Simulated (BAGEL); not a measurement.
# CH3N (methanimine) at 3 levels

We compute a comparison of 3 runs (HF/ANO-RCC-VTZP, PBE0/def2-SVP, PBE0/6-311+G**) of CH3N (methanimine). 

Program for the calculation: BAGEL 1.2.2.

1 further run of the same task is left out (it didn't finish).

## (1) The structure to begin with

CH3N: 5 atoms, total charge 0, spin state singlet. SMILES: `C=N`. The coordinates come from a PBE0-D4/def2-TZVP relaxation.

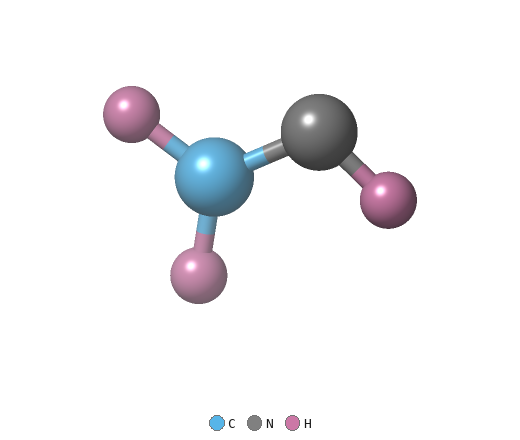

Viewed from a chosen angle; carbon blue, nitrogen grey, hydrogen pink.

## (2) Energy and forces at HF/ANO-RCC-VTZP (DKH2, density fitting with tzvpp-jkfit) (run 1)

File input.json:

```json
{ "bagel": [

{
  "title": "molecule",
  "basis": "ano-rcc-vtzp.json",
  "df_basis": "tzvpp-jkfit",
  "angstrom": true,
  "dkh": true,
  "geometry": [
    { "atom": "C", "xyz": [   -0.037200,   -0.386500,    0.038000 ] },
    { "atom": "N", "xyz": [    0.623200,    0.654300,   -0.225900 ] },
    { "atom": "H", "xyz": [   -1.090200,   -0.400600,    0.342700 ] },
    { "atom": "H", "xyz": [    0.457500,   -1.356900,   -0.036200 ] },
    { "atom": "H", "xyz": [    0.046700,    1.489800,   -0.118600 ] }
  ]
},
{
  "title": "force",
  "method": [
    { "title": "hf", "charge": 0 }
  ]
}

]}
```

The basis set ANO-RCC-VTZP is read from a file made from the Basis Set Exchange's data (not shown).

Started as:

```
$ BAGEL_NUM_THREADS=1 BAGEL input.json > input.out
```

Output:

```text
* using 1 threads per process

  ===============================================================
  ===============================================================

  *** Geometry ***

  { "atom" : "C", "xyz" : [     -0.070298,     -0.730379,      0.071810 ] },
  { "atom" : "N", "xyz" : [      1.177677,      1.236448,     -0.426889 ] },
  { "atom" : "H", "xyz" : [     -2.060179,     -0.757024,      0.647609 ] },
  { "atom" : "H", "xyz" : [      0.864550,     -2.564169,     -0.068408 ] },
  { "atom" : "H", "xyz" : [      0.088250,      2.815314,     -0.224122 ] },

  Number of auxiliary basis functions:      206

  Since a DF basis is specified, we compute 2- and 3-index integrals:
    o Being stored without compression. Storage requirement is 0.017 GB

  Number of basis functions:      102
  Number of electrons      :       16

    * METHOD: MOLECULE                             0.14

  The gradients will be computed analytically.

  *** RHF ***

  === Nuclear Repulsion ===
    33.0519171854

      * DIIS with orbital gradients will be used.

  === RHF iteration (ano-rcc-vtzp.json) ===
      0        -93.97797820          0.02100458           0.01
      1        -94.07103441          0.01253190           0.01
      2        -94.11720401          0.00183325           0.01
      3        -94.11857506          0.00074491           0.01
      4        -94.11877440          0.00014122           0.01
      5        -94.11879808          0.00005707           0.01
      6        -94.11880135          0.00001320           0.01
      7        -94.11880150          0.00000204           0.01
      8        -94.11880150          0.00000097           0.01
      9        -94.11880150          0.00000032           0.01
     10        -94.11880150          0.00000008           0.01
     11        -94.11880150          0.00000002           0.01
     12        -94.11880150          0.00000001           0.01
    * SCF iteration converged.

    * Permanent dipole moment:
           (    0.794556,     0.231174,    -0.245464) a.u.

  * Nuclear energy gradient

    o Atom   0
        x         -0.0084737022
        y         -0.0083808844
        z          0.0030328555
    o Atom   1
        x          0.0224408292
        y          0.0057918990
        z         -0.0068783950
    o Atom   2
        x         -0.0095629812
        y         -0.0016089570
        z          0.0028729008
    o Atom   3
        x          0.0044448403
        y         -0.0080252428
        z         -0.0007156264
    o Atom   4
        x         -0.0088489862
        y          0.0122231853
        z          0.0016882651
  * Gradient computed with                              2.74

    * METHOD: FORCE                                3.24

  ===============================================================
```

It took 3.6 s on 1 thread of Intel Xeon Platinum 8488C (Sapphire Rapids), shared host; peak memory 0.15 GiB.

## (3) A single-point energy at PBE0/def2-SVP (density fitting with qzvpp-jkfit) (run 2)

File input.json:

```json
{ "bagel" : [

{
  "title" : "molecule",
  "basis" : "svp",
  "df_basis" : "qzvpp-jkfit",
  "angstrom" : true,
  "geometry" : [
    { "atom" : "C", "xyz" : [   -0.037200,   -0.386500,    0.038000 ] },
    { "atom" : "N", "xyz" : [    0.623200,    0.654300,   -0.225900 ] },
    { "atom" : "H", "xyz" : [   -1.090200,   -0.400600,    0.342700 ] },
    { "atom" : "H", "xyz" : [    0.457500,   -1.356900,   -0.036200 ] },
    { "atom" : "H", "xyz" : [    0.046700,    1.489800,   -0.118600 ] }
  ]
},
{
  "title" : "ks",
  "xc_func" : "pbe0"
},
{
  "title" : "print",
  "file" : "orbitals.molden",
  "orbitals" : true
}

]}
```

Started as:

```
$ BAGEL_NUM_THREADS=1 BAGEL input.json > input.out
```

Output:

```text
* using 1 threads per process

  ===============================================================
  ===============================================================

  *** Geometry ***

  { "atom" : "C", "xyz" : [     -0.070298,     -0.730379,      0.071810 ] },
  { "atom" : "N", "xyz" : [      1.177677,      1.236448,     -0.426889 ] },
  { "atom" : "H", "xyz" : [     -2.060179,     -0.757024,      0.647609 ] },
  { "atom" : "H", "xyz" : [      0.864550,     -2.564169,     -0.068408 ] },
  { "atom" : "H", "xyz" : [      0.088250,      2.815314,     -0.224122 ] },

  Number of auxiliary basis functions:      206

  Since a DF basis is specified, we compute 2- and 3-index integrals:
    o Being stored without compression. Storage requirement is 0.003 GB

  Number of basis functions:       43
  Number of electrons      :       16

    * METHOD: MOLECULE                             0.03

  *** Kohn-Sham DFT ***

    * Removing 7318 points whose weight is below 1.00e-10
    * Grid points: 67212

  === Nuclear Repulsion ===
    33.0519171854

       - DIIS with orbital gradients will be used.

  === KS iteration (pbe0 / svp) ===
      0        -80.64638454          0.17498004           0.08
      1        -79.33987418          0.18224598           0.07
      2        -80.35253202          0.20895589           0.06
      3        -93.53074838          0.08244107           0.06
      4        -93.77054299          0.07183313           0.06
      5        -94.21721791          0.04173902           0.06
      6        -94.38738644          0.02095480           0.06
      7        -94.43813043          0.00477491           0.06
      8        -94.44068418          0.00040063           0.06
      9        -94.44069790          0.00022609           0.06
     10        -94.44070333          0.00003814           0.06
     11        -94.44070347          0.00000811           0.06
     12        -94.44070348          0.00000043           0.06
     13        -94.44070348          0.00000022           0.06
     14        -94.44070348          0.00000004           0.06
     15        -94.44070348          0.00000000           0.06
    * SCF iteration converged.

    * Permanent dipole moment:
           (    0.720229,     0.103060,    -0.214989) a.u.

    * METHOD: KS                                   1.22

    * METHOD: PRINT                                0.00

  ===============================================================
```

Wall time 1.5 s (1 thread of Intel Xeon Platinum 8488C (Sapphire Rapids), shared host); peak memory 0.15 GiB.

## (4) Energy and gradient at PBE0/6-311+G(d,p) (density fitting with qzvpp-jkfit) (run 3)

File input.json:

```json
{ "bagel" : [

{
  "title" : "molecule",
  "basis" : "6-311+gss.json",
  "df_basis" : "qzvpp-jkfit",
  "angstrom" : true,
  "geometry" : [
    { "atom" : "C", "xyz" : [      -0.037200,      -0.386500,       0.038000 ] },
    { "atom" : "N", "xyz" : [       0.623200,       0.654300,      -0.225900 ] },
    { "atom" : "H", "xyz" : [      -1.090200,      -0.400600,       0.342700 ] },
    { "atom" : "H", "xyz" : [       0.457500,      -1.356900,      -0.036200 ] },
    { "atom" : "H", "xyz" : [       0.046700,       1.489800,      -0.118600 ] }
  ]
},

{
  "title" : "force",
  "method" : [
    { "title" : "ks", "xc_func" : "pbe0" }
  ]
}

]}
```

The basis set 6-311+G** is read from a file made from the Basis Set Exchange's data (not shown).

Started as:

```
$ BAGEL_NUM_THREADS=1 BAGEL input.json > input.out
```

Output:

```text
* using 1 threads per process

  ===============================================================
  ===============================================================

  *** Geometry ***

  { "atom" : "C", "xyz" : [     -0.070298,     -0.730379,      0.071810 ] },
  { "atom" : "N", "xyz" : [      1.177677,      1.236448,     -0.426889 ] },
  { "atom" : "H", "xyz" : [     -2.060179,     -0.757024,      0.647609 ] },
  { "atom" : "H", "xyz" : [      0.864550,     -2.564169,     -0.068408 ] },
  { "atom" : "H", "xyz" : [      0.088250,      2.815314,     -0.224122 ] },

  Number of auxiliary basis functions:      206

  Since a DF basis is specified, we compute 2- and 3-index integrals:
    o Being stored without compression. Storage requirement is 0.006 GB

  Number of basis functions:       62
  Number of electrons      :       16

    * METHOD: MOLECULE                             0.04

  The gradients will be computed analytically.

  *** Kohn-Sham DFT ***

    * Removing 7318 points whose weight is below 1.00e-10
    * Grid points: 67212

  === Nuclear Repulsion ===
    33.0519171854

       - DIIS with orbital gradients will be used.

  === KS iteration (pbe0 / 6-311+gss.json) ===
      0        -73.00400967          0.25400705           0.11
      1        -77.63751159          0.15848553           0.10
      2        -81.07179491          0.25486277           0.09
      3        -91.63497143          0.14441071           0.09
      4        -92.46041649          0.12844964           0.09
      5        -92.90004687          0.11430971           0.09
      6        -93.90413534          0.07312694           0.09
      7        -94.38426416          0.03788595           0.10
      8        -94.54015728          0.00206094           0.09
      9        -94.54062898          0.00073113           0.09
     10        -94.54068350          0.00006179           0.09
     11        -94.54068402          0.00003265           0.09
     12        -94.54068412          0.00000178           0.09
     13        -94.54068412          0.00000038           0.09
     14        -94.54068412          0.00000006           0.09
     15        -94.54068412          0.00000001           0.09
    * SCF iteration converged.

    * Permanent dipole moment:
           (    0.798394,     0.166102,    -0.241981) a.u.

  * Nuclear energy gradient

    o Atom   0
        x          0.0021653874
        y          0.0031924351
        z         -0.0008517486
    o Atom   1
        x         -0.0031282152
        y         -0.0035373724
        z          0.0011538088
    o Atom   2
        x          0.0006995843
        y          0.0001442697
        z         -0.0002108747
    o Atom   3
        x         -0.0001651395
        y          0.0004160712
        z          0.0000183039
    o Atom   4
        x          0.0004300822
        y         -0.0002161636
        z         -0.0001097360
  * Gradient computed with                              1.18

    * METHOD: FORCE                                2.93

  ===============================================================
```

It took 3.3 s on 1 thread of Intel Xeon Platinum 8488C (Sapphire Rapids), shared host; peak memory 0.44 GiB.

## (5) All runs side by side

| run | level | integral approximation | gradient kind | energy (Eh) | dipole moment (D) | largest force (eV/Å) | wall time |
| --- | --- | --- | --- | --- | --- | --- | --- |
| 1 | HF/ANO-RCC-VTZP (DKH2, density fitting with tzvpp-jkfit) | tzvpp-jkfit | analytic | -94.118802 | 2.19 | 1.243 | 3.6 s |
| 2 | PBE0/def2-SVP (density fitting with qzvpp-jkfit) | qzvpp-jkfit | – | -94.440703 | 1.93 | – | 1.5 s |
| 3 | PBE0/6-311+G** (density fitting with qzvpp-jkfit) | qzvpp-jkfit | analytic | -94.540684 | 2.16 | 0.250 | 3.3 s |

## (6) What came out

```
                       quantity         value
            run 3: total energy  -94.54068 Eh
           run 3: dipole moment        2.16 D
run 3: largest force on an atom    0.250 eV/Å
```

The dipole moment (its size) runs from 1.93 D (PBE0/def2-SVP) to 2.19 D (HF/ANO-RCC-VTZP). The two ends differ in method and basis and Hamiltonian. All runs together took 8.4 s, the longest 3.6 s.
